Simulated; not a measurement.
AlSiH5SClOF: nudged elastic band (part 2 of 2)

AlSiH5SClOF; RKS PBE0-D4/def2-SVP. One setting was made poor on purpose. It belongs to a series of runs on one base structure; here: band between the two ends.

Geometry of the input (Å):
```
Al 0.0812  -0.1172  0.5802
Cl 0.5630  -0.9191  2.4718
F  1.3806  0.3250  -0.3730
O  -1.3450  -0.5987  -0.1866
Si -2.7049  -1.2103  -0.8720
H  -3.0363  -2.5491  -0.2950
H  -3.8587  -0.2885  -0.6293
H  -2.5287  -1.3576  -2.3487
S  -0.4338  2.2402  1.2591
H  0.6188  2.7094  0.5474
H  0.2739  2.1576  2.4103
```

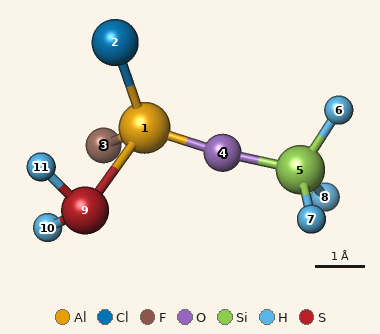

The structure as given in the input (ball-and-stick view, seen at a tilt; atoms are numbered from 1 in the order of the input). Sticks mark near contacts.

```
Total energy: -42650.34016021 eV, -1567.3710914489 hartree
Atom 0 at     0.030901    -0.004676     0.403857 Å, force    -0.168431     0.054033     0.142644 eV/Å
Atom 1 at     0.190903    -0.843776     2.341662 Å, force    -0.000674     0.003718    -0.030882 eV/Å
Atom 2 at     1.464364     0.165046    -0.419823 Å, force     0.125237     0.005676    -0.113210 eV/Å
Atom 3 at    -1.424801    -0.237334    -0.440216 Å, force     0.017630    -0.124014     0.000876 eV/Å
Atom 4 at    -2.678657    -1.223558    -0.865765 Å, force     0.023819     0.101957     0.036440 eV/Å
Atom 5 at    -2.593375    -2.537572    -0.155821 Å, force     0.001917    -0.009977    -0.004557 eV/Å
Atom 6 at    -3.975471    -0.572590    -0.503285 Å, force     0.001688    -0.006318    -0.012292 eV/Å
Atom 7 at    -2.667994    -1.474761    -2.337442 Å, force     0.005891    -0.000059    -0.016941 eV/Å
Atom 8 at    -0.175843     2.407467     1.038903 Å, force    -0.006313    -0.039297     0.016977 eV/Å
Atom 9 at     1.159480     2.598012     1.148838 Å, force    -0.009170    -0.010038    -0.003821 eV/Å
Atom 10 at    -0.319306     2.115341     2.353294 Å, force     0.008405     0.024321    -0.015234 eV/Å
Dipole moment:    -0.034257     0.807058     0.337572 e Å
this run last wrote the band of iteration 16 to [file]
```

### The last band as extended XYZ (Å, eV, eV/Å)
```
11
Properties=species:S:1:pos:R:3:forces:R:3 image=0 energy=-42650.36724
Al    0.0812   -0.1172    0.5802    0.0017   0.0154  -0.0027
Cl    0.5630   -0.9191    2.4718    0.0014  -0.0006   0.0001
F     1.3806    0.3250   -0.3730    0.0017  -0.0058  -0.0013
O    -1.3450   -0.5987   -0.1866   -0.0035   0.0018   0.0079
Si   -2.7049   -1.2103   -0.8720    0.0015   0.0080  -0.0014
H    -3.0363   -2.5491   -0.2950   -0.0028   0.0018  -0.0001
H    -3.8587   -0.2885   -0.6293    0.0004  -0.0035   0.0058
H    -2.5287   -1.3576   -2.3487    0.0048  -0.0055  -0.0075
S    -0.4338    2.2402    1.2591    0.0155   0.0016   0.0066
H     0.6188    2.7094    0.5474   -0.0152  -0.0152   0.0212
H     0.2739    2.1576    2.4103   -0.0055   0.0021  -0.0287
11
Properties=species:S:1:pos:R:3:forces:R:3 image=1 energy=-42650.36557
Al    0.0606   -0.0754    0.5368   -0.0075   0.0017   0.0018
Cl    0.4988   -0.8923    2.4346    0.0011  -0.0009   0.0000
F     1.3837    0.3120   -0.4060    0.0104   0.0041  -0.0020
O    -1.3785   -0.5101   -0.2355   -0.0048  -0.0127   0.0088
Si   -2.7132   -1.2244   -0.8718    0.0034   0.0105  -0.0029
H    -2.9480   -2.5656   -0.2543   -0.0014  -0.0039   0.0018
H    -3.9159   -0.3706   -0.6219   -0.0012   0.0017  -0.0007
H    -2.5596   -1.4013   -2.3479    0.0010   0.0002  -0.0037
S    -0.3745    2.2957    1.2124   -0.0071  -0.0026  -0.0010
H     0.8002    2.6959    0.6727    0.0010   0.0019  -0.0054
H     0.1565    2.1275    2.4452    0.0052   0.0002   0.0033
11
Properties=species:S:1:pos:R:3:forces:R:3 image=2 energy=-42650.36171
Al    0.0734   -0.0571    0.4894   -0.0058   0.0113   0.0352
Cl    0.4984   -0.8447    2.4049    0.0039  -0.0035  -0.0089
F     1.4009    0.3029   -0.4555    0.0233  -0.0068  -0.0162
O    -1.3744   -0.4962   -0.2631   -0.0213  -0.0054  -0.0093
Si   -2.7133   -1.2331   -0.8655    0.0152   0.0087   0.0124
H    -2.9259   -2.5619   -0.2140   -0.0070  -0.0087  -0.0039
H    -3.9197   -0.3849   -0.6153   -0.0003   0.0076   0.0021
H    -2.5819   -1.4397   -2.3394    0.0058  -0.0011  -0.0077
S    -0.3323    2.3284    1.1358   -0.0075  -0.0008  -0.0026
H     0.9435    2.6744    0.8455   -0.0115  -0.0044  -0.0080
H    -0.0585    2.1035    2.4414    0.0051   0.0033   0.0069
11
Properties=species:S:1:pos:R:3:forces:R:3 image=3 energy=-42650.35655
Al    0.0741   -0.0417    0.4606    0.0543   0.0008   0.0407
Cl    0.4169   -0.8179    2.3985    0.0121   0.0051  -0.0143
F     1.4388    0.2433   -0.4583   -0.0342  -0.0146   0.0109
O    -1.3810   -0.4368   -0.3039    0.0437   0.0284  -0.0169
Si   -2.7039   -1.2327   -0.8602   -0.0692  -0.0524   0.0142
H    -2.8198   -2.5820   -0.2227   -0.0049   0.0095  -0.0183
H    -3.9386   -0.4521   -0.5381   -0.0021   0.0053  -0.0091
H    -2.6316   -1.4115   -2.3420    0.0116   0.0076  -0.0036
S    -0.2699    2.3595    1.0563    0.0109   0.0117  -0.0051
H     1.0533    2.6374    0.9858   -0.0239  -0.0026  -0.0099
H    -0.2281    2.1261    2.3881    0.0017   0.0011   0.0115
11
Properties=species:S:1:pos:R:3:forces:R:3 image=4 energy=-42650.34916
Al    0.0657   -0.0305    0.4366    0.0285   0.0098  -0.0926
Cl    0.2503   -0.8699    2.3665    0.0034   0.0018   0.0146
F     1.4924    0.2577   -0.3810    0.0007  -0.0144   0.0295
O    -1.3215   -0.3838   -0.4714   -0.0209  -0.0013   0.0732
Si   -2.6778   -1.2264   -0.8691    0.0098  -0.0134  -0.0194
H    -2.6935   -2.5635   -0.1970   -0.0081   0.0057  -0.0108
H    -3.9008   -0.4741   -0.4464    0.0118   0.0094  -0.0018
H    -2.7385   -1.4326   -2.3475   -0.0023   0.0023   0.0037
S    -0.2591    2.3692    1.0529   -0.0182   0.0003   0.0136
H     1.0713    2.6164    1.0363   -0.0097  -0.0045  -0.0118
H    -0.2783    2.1290    2.3843    0.0051   0.0044   0.0018
11
Properties=species:S:1:pos:R:3:forces:R:3 image=5 energy=-42650.34013
Al    0.0309   -0.0047    0.4039   -0.1684   0.0540   0.1426
Cl    0.1909   -0.8438    2.3417   -0.0007   0.0037  -0.0309
F     1.4644    0.1650   -0.4198    0.1252   0.0057  -0.1132
O    -1.4248   -0.2373   -0.4402    0.0176  -0.1240   0.0009
Si   -2.6787   -1.2236   -0.8658    0.0238   0.1020   0.0364
H    -2.5934   -2.5376   -0.1558    0.0019  -0.0100  -0.0046
H    -3.9755   -0.5726   -0.5033    0.0017  -0.0063  -0.0123
H    -2.6680   -1.4748   -2.3374    0.0059  -0.0001  -0.0169
S    -0.1758    2.4075    1.0389   -0.0063  -0.0393   0.0170
H     1.1595    2.5980    1.1488   -0.0092  -0.0100  -0.0038
H    -0.3193    2.1153    2.3533    0.0084   0.0243  -0.0152
11
Properties=species:S:1:pos:R:3:forces:R:3 image=6 energy=-42650.34794
Al    0.0655   -0.0284    0.4279    0.0337  -0.0011  -0.0903
Cl    0.2347   -0.8729    2.3577    0.0049   0.0038   0.0102
F     1.4979    0.2510   -0.3834   -0.0126  -0.0045   0.0421
O    -1.3177   -0.3765   -0.4887   -0.0339  -0.0024   0.0790
Si   -2.6781   -1.2235   -0.8651    0.0218  -0.0132  -0.0358
H    -2.6801   -2.5602   -0.1918   -0.0105   0.0093  -0.0076
H    -3.8978   -0.4739   -0.4283    0.0128   0.0091   0.0029
H    -2.7577   -1.4320   -2.3424   -0.0034   0.0027   0.0077
S    -0.2548    2.3706    1.0532   -0.0058  -0.0042   0.0058
H     1.0775    2.6083    1.0407   -0.0124   0.0025  -0.0108
H    -0.2792    2.1291    2.3844    0.0054  -0.0019  -0.0031
11
Properties=species:S:1:pos:R:3:forces:R:3 image=7 energy=-42650.35641
Al    0.0642   -0.0445    0.4710    0.0276  -0.0110   0.0458
Cl    0.3603   -0.8241    2.4150    0.0109   0.0090  -0.0077
F     1.4506    0.2109   -0.4228   -0.0269   0.0038   0.0035
O    -1.3828   -0.4175   -0.3210    0.0167   0.0013  -0.0219
Si   -2.7044   -1.2297   -0.8616   -0.0268  -0.0114   0.0018
H    -2.7662   -2.6027   -0.2709   -0.0098   0.0011  -0.0041
H    -3.9464   -0.4896   -0.4778   -0.0052  -0.0021  -0.0025
H    -2.6729   -1.3555   -2.3501    0.0100   0.0069  -0.0057
S    -0.2633    2.3637    1.0532    0.0145   0.0008  -0.0050
H     1.0580    2.6361    0.9431   -0.0158   0.0034  -0.0057
H    -0.1870    2.1446    2.3862    0.0049  -0.0020   0.0015
11
Properties=species:S:1:pos:R:3:forces:R:3 image=8 energy=-42650.36173
Al    0.0497   -0.0622    0.5288   -0.0097  -0.0231   0.0345
Cl    0.4026   -0.8096    2.4744    0.0027   0.0042   0.0044
F     1.4143    0.2183   -0.3901    0.0144   0.0223  -0.0118
O    -1.3886   -0.4856   -0.2510   -0.0094   0.0100  -0.0004
Si   -2.7119   -1.2357   -0.8702    0.0041   0.0142  -0.0004
H    -2.8095   -2.6415   -0.3727   -0.0087  -0.0173   0.0046
H    -3.9519   -0.5017   -0.4689   -0.0012   0.0036   0.0044
H    -2.6463   -1.2633   -2.3623    0.0036   0.0005  -0.0177
S    -0.3060    2.3519    1.0976    0.0030  -0.0208  -0.0117
H     0.9727    2.6530    0.7725   -0.0047   0.0081  -0.0051
H    -0.0147    2.1681    2.4061    0.0057  -0.0017  -0.0008
11
Properties=species:S:1:pos:R:3:forces:R:3 image=9 energy=-42650.36492
Al    0.0382   -0.0895    0.5857    0.0095   0.0063   0.0154
Cl    0.3898   -0.8123    2.5395    0.0013  -0.0002  -0.0019
F     1.4033    0.2025   -0.3316    0.0065   0.0017  -0.0027
O    -1.3899   -0.5240   -0.2056   -0.0206  -0.0098  -0.0037
Si   -2.7141   -1.2290   -0.8738    0.0086   0.0069   0.0013
H    -2.8015   -2.6721   -0.4929   -0.0022  -0.0017  -0.0002
H    -3.9548   -0.5379   -0.4040   -0.0006   0.0025   0.0003
H    -2.6592   -1.1332   -2.3644    0.0011   0.0006  -0.0036
S    -0.3288    2.3305    1.1197   -0.0152  -0.0113   0.0011
H     0.8826    2.6536    0.6110    0.0075   0.0035  -0.0084
H     0.1446    2.2031    2.3807    0.0040   0.0014   0.0023
11
Properties=species:S:1:pos:R:3:forces:R:3 image=10 energy=-42650.36623
Al    0.0398   -0.1227    0.6424   -0.0040  -0.0048  -0.0203
Cl    0.4125   -0.7907    2.6095    0.0032  -0.0071   0.0108
F     1.3953    0.1604   -0.2936   -0.0041   0.0041   0.0075
O    -1.3873   -0.5887   -0.1329    0.0118  -0.0020   0.0103
Si   -2.7113   -1.2185   -0.8699   -0.0047   0.0195   0.0015
H    -2.8064   -2.6911   -0.6334   -0.0009  -0.0058   0.0004
H    -3.9495   -0.5686   -0.3385   -0.0070  -0.0043   0.0033
H    -2.6540   -0.9744   -2.3436    0.0032  -0.0060  -0.0104
S    -0.3579    2.3025    1.1164    0.0275   0.0045   0.0095
H     0.7883    2.6390    0.4788   -0.0148  -0.0003   0.0026
H     0.2408    2.2443    2.3290   -0.0103   0.0022  -0.0150
```

### Key numbers

| quantity | value |
| --- | --- |
| outcome | converged |
| highest image above the start | 0.027 eV |
| highest image above the end | 0.026 eV |
| hardware | 4 threads of Arm Neoverse V2, 24 GiB of memory available, shared host |
| wall time | 5.1 min (CPU time 19 min) |
| peak memory | 0.33 GiB |

### Remarks

A deliberately poor setting: loose force. Whether the highest image is a saddle point, and of what order, was not checked.
